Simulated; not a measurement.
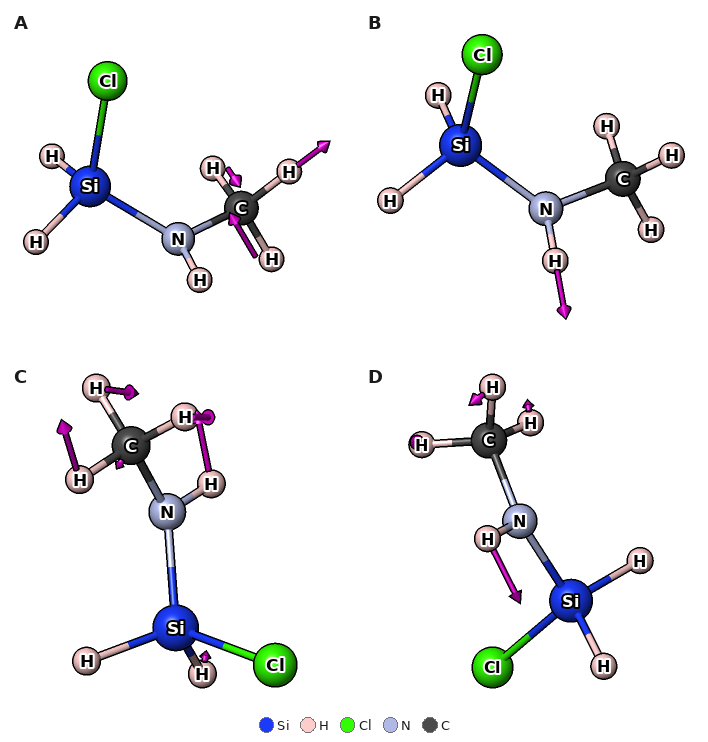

4 normal modes of one molecule or complex, as arrows. Harmonic vibrations computed with RKS PBE0-D4/def2-TZVP at a stationary point of the same level.

Question: Match the panels to the wavenumbers 1107 cm⁻¹, 1413 cm⁻¹, 3086 cm⁻¹, 3621 cm⁻¹.

Answer: A: 3086 cm⁻¹, out-of-phase stretching of 3 C–H bonds
B: 3621 cm⁻¹, N–H stretching
C: 1107 cm⁻¹, angle bending
D: 1413 cm⁻¹

Time and hardware: the PBE0-D4/def2-TZVP vibrational analysis behind this (10 atoms in its input) took 99 s (wall time) on 4 threads (processor not recorded). The program was a development build.
